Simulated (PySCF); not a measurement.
# C3H8AlN: core binding energies at several levels of theory, part 2 of 4

PySCF 2.14.0. Atoms count from 0. The steps go on from the part before.

## (5) X-ray photoelectron lines: PBE0, X2C

The job: settings as JSON, then the geometry in Å.

```
{"job": {"kind": "xps", "xc": "PBE0"}, "charge": 0, "multiplicity": 1}
C      2.768204     0.256333     0.495149
C      1.431244     0.193443     0.607966
Al     0.334555    -0.143229    -0.962932
N     -1.437889    -0.238972    -0.844421
C     -2.285191    -0.091222     0.314211
H      3.277370     0.122625    -0.468616
H      3.431561     0.443930     1.349778
H      1.021251     0.341608     1.617263
H      0.995493    -0.341173    -2.393655
H     -1.975891    -0.418915    -1.687425
H     -2.990162     0.756886     0.226493
H     -1.675817     0.096108     1.212518
H     -2.888889    -0.994322     0.523334
```

Method: delta-SCF UKS PBE0, pcX-2 on the ionised atom, pcseg-1 elsewhere, spin-free X2C.

What it wrote:

```text
ground state, core basis on atom 0 (C), 145 functions
  cycle   1  E = -416.37558666  |g| = 4.58e-01
  cycle   2  E = -416.32709987  |g| = 6.43e-01
  cycle   3  E = -416.42731673  |g| = 9.00e-02
  cycle   4  E = -416.42912318  |g| = 3.05e-02
  cycle   5  E = -416.42936377  |g| = 4.04e-03
  cycle   6  E = -416.42936859  |g| = 2.37e-03
  cycle   7  E = -416.42936799  |g| = 3.27e-04
  E(ground) = -416.42923084 Eh
hole in C 1s of atom 0
  cycle   1  E = -405.20138420  |g| = 1.51e+00
  cycle   2  E = -403.53502399  |g| = 2.01e+00
  cycle   3  E = -405.41870681  |g| = 8.11e-01
  cycle   4  E = -405.73504907  |g| = 2.87e-01
  cycle   5  E = -405.77018432  |g| = 1.06e-01
  cycle   6  E = -405.77484995  |g| = 3.19e-02
  cycle   7  E = -405.77555617  |g| = 6.86e-03
  cycle   8  E = -405.77561148  |g| = 4.49e-03
  cycle   9  E = -405.77563733  |g| = 2.07e-03
  cycle  10  E = -405.77565232  |g| = 1.53e-03
  cycle  11  E = -405.77565893  |g| = 6.77e-04
  cycle  12  E = -405.77565964  |g| = 3.33e-04
  E(ion) = -405.77539508 Eh   <S^2> = 0.7895   hole on atom = 1.000   binding energy = 289.906 eV
ground state, core basis on atom 1 (C), 145 functions
  cycle   1  E = -416.43073068  |g| = 5.89e-02
  cycle   2  E = -416.43060045  |g| = 2.78e-02
  cycle   3  E = -416.43053551  |g| = 3.19e-02
  cycle   4  E = -416.43080399  |g| = 9.67e-04
  cycle   5  E = -416.43080347  |g| = 1.92e-04
  E(ground) = -416.43055478 Eh
hole in C 1s of atom 1
  cycle   1  E = -405.22568449  |g| = 1.51e+00
  cycle   2  E = -403.35031569  |g| = 2.03e+00
  cycle   3  E = -405.40216623  |g| = 8.49e-01
  cycle   4  E = -405.76336115  |g| = 2.78e-01
  cycle   5  E = -405.79626139  |g| = 1.06e-01
  cycle   6  E = -405.80174294  |g| = 2.39e-02
  cycle   7  E = -405.80208057  |g| = 7.73e-03
  cycle   8  E = -405.80214654  |g| = 3.66e-03
  cycle   9  E = -405.80219124  |g| = 2.29e-03
  cycle  10  E = -405.80221401  |g| = 9.30e-04
  cycle  11  E = -405.80221744  |g| = 5.03e-04
  cycle  12  E = -405.80221801  |g| = 1.50e-04
  E(ion) = -405.80183651 Eh   <S^2> = 0.7895   hole on atom = 1.000   binding energy = 289.222 eV
ground state, core basis on atom 2 (Al), 156 functions
  cycle   1  E = -416.47475484  |g| = 1.77e-01
  cycle   2  E = -416.47479753  |g| = 2.72e-02
  cycle   3  E = -416.47474902  |g| = 2.73e-02
  cycle   4  E = -416.47491202  |g| = 7.26e-03
  cycle   5  E = -416.47492503  |g| = 1.01e-03
  cycle   6  E = -416.47492496  |g| = 1.29e-04
  E(ground) = -416.47483409 Eh
hole in Al 1s of atom 2
  cycle   1  E = -357.97367820  |g| = 4.02e+00
  cycle   2  E = -358.31184832  |g| = 1.85e+00
  cycle   3  E = -358.75290825  |g| = 6.59e-01
  cycle   4  E = -358.92299536  |g| = 3.76e-01
  cycle   5  E = -358.98763715  |g| = 1.02e-01
  cycle   6  E = -358.99295376  |g| = 2.99e-02
  cycle   7  E = -358.99338610  |g| = 1.07e-02
  cycle   8  E = -358.99344009  |g| = 3.82e-03
  cycle   9  E = -358.99344917  |g| = 5.32e-04
  cycle  10  E = -358.99344970  |g| = 3.00e-04
  E(ion) = -358.99335726 Eh   <S^2> = 0.7525   hole on atom = 1.000   binding energy = 1564.151 eV
hole in Al 2p of atom 2
  cycle   1  E = -413.27029594  |g| = 1.08e+00
  cycle   2  E = -413.27521910  |g| = 8.50e-01
  cycle   3  E = -413.49893166  |g| = 2.97e-01
  cycle   4  E = -413.54389786  |g| = 9.32e-02
  cycle   5  E = -413.54715563  |g| = 3.78e-02
  cycle   6  E = -413.54792939  |g| = 1.04e-02
  cycle   7  E = -413.54799347  |g| = 3.02e-03
  cycle   8  E = -413.54800172  |g| = 1.73e-03
  cycle   9  E = -413.54800699  |g| = 7.38e-04
  cycle  10  E = -413.54801103  |g| = 3.87e-04
  E(ion) = -413.54790783 Eh   <S^2> = 0.7598   hole on atom = 1.003   binding energy = 79.646 eV
  2p3/2 = 79.376 eV   2p1/2 = 79.820 eV
ground state, core basis on atom 3 (N), 145 functions
  cycle   1  E = -416.44251032  |g| = 7.28e-02
  cycle   2  E = -416.44251566  |g| = 1.51e-02
  cycle   3  E = -416.44246286  |g| = 2.17e-02
  cycle   4  E = -416.44256516  |g| = 1.52e-03
  cycle   5  E = -416.44256616  |g| = 2.54e-04
  E(ground) = -416.44241879 Eh
hole in N 1s of atom 3
  cycle   1  E = -400.90649050  |g| = 1.87e+00
  cycle   2  E = -400.51644321  |g| = 1.92e+00
  cycle   3  E = -401.59201088  |g| = 2.75e-01
  cycle   4  E = -401.61463583  |g| = 8.96e-02
  cycle   5  E = -401.61834783  |g| = 3.63e-02
  cycle   6  E = -401.61900109  |g| = 1.03e-02
  cycle   7  E = -401.61905587  |g| = 2.48e-03
  cycle   8  E = -401.61906016  |g| = 8.29e-04
  cycle   9  E = -401.61906129  |g| = 4.10e-04
  E(ion) = -401.61910484 Eh   <S^2> = 0.7609   hole on atom = 1.000   binding energy = 403.363 eV
ground state, core basis on atom 4 (C), 145 functions
  cycle   1  E = -416.42820342  |g| = 6.16e-02
  cycle   2  E = -416.42806610  |g| = 3.53e-02
  cycle   3  E = -416.42816261  |g| = 2.76e-02
  cycle   4  E = -416.42832776  |g| = 3.51e-03
  cycle   5  E = -416.42832975  |g| = 1.77e-04
  E(ground) = -416.42794516 Eh
hole in C 1s of atom 4
  cycle   1  E = -405.18913651  |g| = 1.51e+00
  cycle   2  E = -404.82154976  |g| = 1.60e+00
  cycle   3  E = -405.71171081  |g| = 2.49e-01
  cycle   4  E = -405.73574449  |g| = 5.33e-02
  cycle   5  E = -405.73652207  |g| = 3.38e-02
  cycle   6  E = -405.73710364  |g| = 5.70e-03
  cycle   7  E = -405.73712101  |g| = 3.27e-03
  cycle   8  E = -405.73712804  |g| = 1.19e-03
  cycle   9  E = -405.73713017  |g| = 4.29e-04
  E(ion) = -405.73687567 Eh   <S^2> = 0.7636   hole on atom = 1.000   binding energy = 290.919 eV
```

Wall time 36 s (1 thread of Arm Neoverse V2, shared host); peak memory 0.63 GiB.

The holes in one table. −ε is the ground-state orbital energy:

```tsv
hole	stands for	environment	ΔSCF (eV; 2p as the shell's mean)	−ε (eV)	⟨S²⟩
C1s on C0	C0	terminal =CH2 carbon	289.91	278.5	0.789
C1s on C1	C1	alkene CH	289.22	277.9	0.789
Al1s on Al2	Al2	aluminium bonded to C, N, H	1564.15	1530.0	0.752
Al2p on Al2	Al2	aluminium bonded to C, N, H	79.52	72.8	0.760
N1s on N3	N3	nitrogen bonded to C, Al, H	403.36	390.9	0.761
C1s on C4	C4	methyl carbon bonded to N	290.92	278.9	0.764
```

With the spin-orbit splitting: Al2 2p3/2 79.38, 2p1/2 79.82 eV. The table gives each 2p level as the mean over the whole 2p shell (two parts 2p3/2, one part 2p1/2), which differs a little from the single hole in the log.

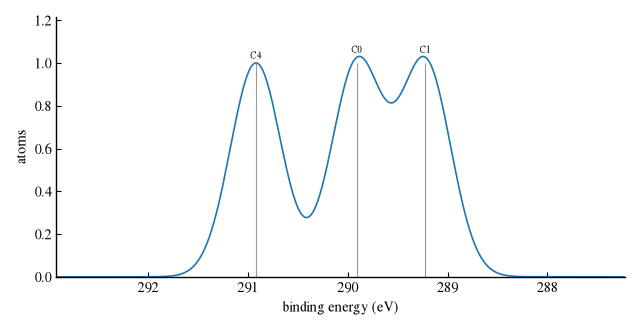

The C1s photoelectron lines, weighted by the number of atoms. Lines are broadened to a width of 0.60 eV (Gaussian).

## (6) X-ray photoelectron lines: PBE, X2C

Same as in step 5 but for these lines:

```diff
@@ -1,2 +1,2 @@
-{"job": {"kind": "xps", "xc": "PBE0"}, "charge": 0, "multiplicity": 1}
+{"job": {"kind": "xps", "xc": "PBE"}, "charge": 0, "multiplicity": 1}
 C      2.768204     0.256333     0.495149
```

With the program's defaults for keys left out, this is: delta-SCF UKS PBE, pcX-2 on the ionised atom, pcseg-1 elsewhere, spin-free X2C.

What it wrote:

```text
ground state, core basis on atom 0 (C), 145 functions
  cycle   1  E = -416.28035059  |g| = 6.33e-01
  cycle   2  E = -415.90118678  |g| = 1.33e+00
  cycle   3  E = -416.36543148  |g| = 2.89e-01
  cycle   4  E = -416.38793317  |g| = 5.64e-02
  cycle   5  E = -416.38868932  |g| = 2.54e-02
  cycle   6  E = -416.38878324  |g| = 1.91e-02
  cycle   7  E = -416.38888671  |g| = 2.01e-03
  cycle   8  E = -416.38888667  |g| = 4.09e-04
  E(ground) = -416.38873042 Eh
hole in C 1s of atom 0
  cycle   1  E = -405.17587024  |g| = 1.52e+00
  cycle   2  E = -402.84720758  |g| = 2.36e+00
  cycle   3  E = -405.26945480  |g| = 9.31e-01
  cycle   4  E = -405.60350447  |g| = 5.57e-01
  cycle   5  E = -405.72549905  |g| = 2.09e-01
  cycle   6  E = -405.70130477  |g| = 2.58e-01
  cycle   7  E = -405.74681100  |g| = 8.92e-02
  cycle   8  E = -405.75174429  |g| = 3.69e-02
  cycle   9  E = -405.75289357  |g| = 6.03e-03
  cycle  10  E = -405.75292185  |g| = 3.12e-03
  cycle  11  E = -405.75292988  |g| = 5.78e-04
  cycle  12  E = -405.75292903  |g| = 4.29e-04
  E(ion) = -405.75262256 Eh   <S^2> = 0.7889   hole on atom = 1.000   binding energy = 289.423 eV
ground state, core basis on atom 1 (C), 145 functions
  cycle   1  E = -416.38988575  |g| = 7.36e-02
  cycle   2  E = -416.38918792  |g| = 5.44e-02
  cycle   3  E = -416.38860502  |g| = 7.09e-02
  cycle   4  E = -416.38999735  |g| = 5.73e-03
  cycle   5  E = -416.39000598  |g| = 7.23e-04
  cycle   6  E = -416.39000719  |g| = 4.39e-04
  E(ground) = -416.38970414 Eh
hole in C 1s of atom 1
  cycle   1  E = -405.19741184  |g| = 1.52e+00
  cycle   2  E = -402.70746816  |g| = 2.36e+00
  cycle   3  E = -405.23546056  |g| = 9.71e-01
  cycle   4  E = -405.68276616  |g| = 4.52e-01
  cycle   5  E = -405.75702663  |g| = 1.90e-01
  cycle   6  E = -405.69750044  |g| = 3.09e-01
  cycle   7  E = -405.76874227  |g| = 8.67e-02
  cycle   8  E = -405.77533451  |g| = 1.35e-02
  cycle   9  E = -405.77542647  |g| = 8.30e-03
  cycle  10  E = -405.77547898  |g| = 2.62e-03
  cycle  11  E = -405.77548515  |g| = 9.74e-04
  cycle  12  E = -405.77548740  |g| = 5.77e-04
  cycle  13  E = -405.77548733  |g| = 1.54e-04
  E(ion) = -405.77502494 Eh   <S^2> = 0.7745   hole on atom = 1.000   binding energy = 288.840 eV
ground state, core basis on atom 2 (Al), 156 functions
  cycle   1  E = -416.43404823  |g| = 2.27e-01
  cycle   2  E = -416.43397805  |g| = 4.40e-02
  cycle   3  E = -416.43346734  |g| = 5.82e-02
  cycle   4  E = -416.43413441  |g| = 2.33e-02
  cycle   5  E = -416.43427297  |g| = 3.62e-03
  cycle   6  E = -416.43427662  |g| = 8.77e-04
  cycle   7  E = -416.43427567  |g| = 3.17e-04
  E(ground) = -416.43416923 Eh
hole in Al 1s of atom 2
  cycle   1  E = -357.96041562  |g| = 4.04e+00
  cycle   2  E = -357.60677557  |g| = 2.35e+00
  cycle   3  E = -358.29093096  |g| = 1.06e+00
  cycle   4  E = -358.75419288  |g| = 6.76e-01
  cycle   5  E = -358.94777943  |g| = 2.68e-01
  cycle   6  E = -358.98190007  |g| = 1.23e-01
  cycle   7  E = -358.98911096  |g| = 6.11e-02
  cycle   8  E = -358.99085545  |g| = 2.55e-02
  cycle   9  E = -358.99122127  |g| = 3.13e-03
  cycle  10  E = -358.99122701  |g| = 1.25e-03
  cycle  11  E = -358.99122884  |g| = 2.12e-04
  E(ion) = -358.99111620 Eh   <S^2> = 0.7520   hole on atom = 1.000   binding energy = 1563.105 eV
hole in Al 2p of atom 2
  cycle   1  E = -413.23522508  |g| = 1.08e+00
  cycle   2  E = -412.84087120  |g| = 1.22e+00
  cycle   3  E = -413.34180092  |g| = 5.38e-01
  cycle   4  E = -413.49954111  |g| = 1.94e-01
  cycle   5  E = -413.51219670  |g| = 9.73e-02
  cycle   6  E = -413.51708995  |g| = 3.69e-02
  cycle   7  E = -413.51792934  |g| = 1.14e-02
  cycle   8  E = -413.51798711  |g| = 6.68e-03
  cycle   9  E = -413.51801077  |g| = 1.38e-03
  cycle  10  E = -413.51801127  |g| = 4.43e-04
  E(ion) = -413.51788597 Eh   <S^2> = 0.7564   hole on atom = 1.003   binding energy = 79.356 eV
  2p3/2 = 79.063 eV   2p1/2 = 79.523 eV
ground state, core basis on atom 3 (N), 145 functions
  cycle   1  E = -416.40140071  |g| = 9.12e-02
  cycle   2  E = -416.40130000  |g| = 2.79e-02
  cycle   3  E = -416.40082203  |g| = 5.30e-02
  cycle   4  E = -416.40148384  |g| = 6.57e-03
  cycle   5  E = -416.40149666  |g| = 1.72e-03
  cycle   6  E = -416.40149626  |g| = 6.27e-04
  cycle   7  E = -416.40149594  |g| = 1.74e-04
  E(ground) = -416.40128221 Eh
hole in N 1s of atom 3
  cycle   1  E = -400.87276680  |g| = 1.89e+00
  cycle   2  E = -397.59575626  |g| = 2.80e+00
  cycle   3  E = -400.32464255  |g| = 1.41e+00
  cycle   4  E = -401.54876057  |g| = 2.61e-01
  cycle   5  E = -401.56233294  |g| = 2.12e-01
  cycle   6  E = -401.58030939  |g| = 1.15e-01
  cycle   7  E = -401.58738579  |g| = 3.18e-02
  cycle   8  E = -401.58785611  |g| = 6.29e-03
  cycle   9  E = -401.58788009  |g| = 1.54e-03
  cycle  10  E = -401.58788116  |g| = 8.36e-04
  cycle  11  E = -401.58788109  |g| = 2.12e-04
  E(ion) = -401.58790785 Eh   <S^2> = 0.7589   hole on atom = 1.000   binding energy = 403.092 eV
ground state, core basis on atom 4 (C), 145 functions
  cycle   1  E = -416.38781784  |g| = 7.55e-02
  cycle   2  E = -416.38732161  |g| = 5.41e-02
  cycle   3  E = -416.38719240  |g| = 5.78e-02
  cycle   4  E = -416.38793752  |g| = 1.09e-02
  cycle   5  E = -416.38796941  |g| = 9.23e-04
  cycle   6  E = -416.38796700  |g| = 6.83e-04
  cycle   7  E = -416.38796595  |g| = 7.85e-05
  E(ground) = -416.38747140 Eh
hole in C 1s of atom 4
  cycle   1  E = -405.15951126  |g| = 1.52e+00
  cycle   2  E = -401.36486414  |g| = 2.78e+00
  cycle   3  E = -403.10160294  |g| = 1.65e+00
  cycle   4  E = -405.50742188  |g| = 6.34e-01
  cycle   5  E = -405.67678655  |g| = 2.40e-01
  cycle   6  E = -405.67842598  |g| = 2.33e-01
  cycle   7  E = -405.70864521  |g| = 4.98e-02
  cycle   8  E = -405.70946967  |g| = 2.71e-02
  cycle   9  E = -405.70984744  |g| = 4.30e-03
  cycle  10  E = -405.70985928  |g| = 9.07e-04
  cycle  11  E = -405.70986029  |g| = 1.89e-04
  E(ion) = -405.70952980 Eh   <S^2> = 0.7610   hole on atom = 1.000   binding energy = 290.562 eV
```

Run time: 22 s. Hardware: 1 thread of Arm Neoverse V2, shared host; peak memory 0.52 GiB.

Binding energies by hole, beside the orbital energy of the ground state; the difference holds orbital relaxation and, for a density functional, its self-interaction error:

```tsv
hole	stands for	environment	ΔSCF (eV; 2p as the shell's mean)	−ε (eV)	⟨S²⟩
C1s on C0	C0	terminal =CH2 carbon	289.42	269.2	0.789
C1s on C1	C1	alkene CH	288.84	268.7	0.774
Al1s on Al2	Al2	aluminium bonded to C, N, H	1563.11	1508.6	0.752
Al2p on Al2	Al2	aluminium bonded to C, N, H	79.22	68.0	0.756
N1s on N3	N3	nitrogen bonded to C, Al, H	403.09	380.1	0.759
C1s on C4	C4	methyl carbon bonded to N	290.56	269.7	0.761
```

With the spin-orbit splitting: Al2 2p3/2 79.06, 2p1/2 79.52 eV. The table gives each 2p level as the mean over the whole 2p shell (two parts 2p3/2, one part 2p1/2), which differs a little from the single hole in the log.

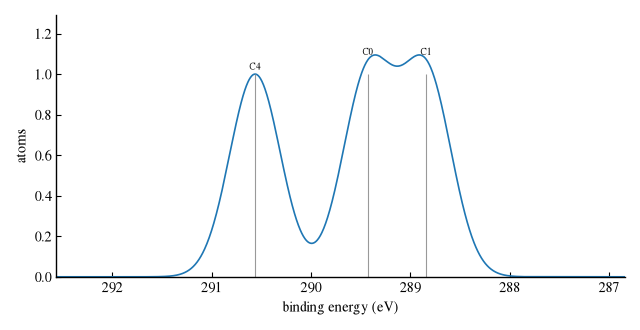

The C1s photoelectron lines, weighted by the number of atoms. Lines are broadened to a width of 0.60 eV (Gaussian).

(Part 2 of 4 ends here.)
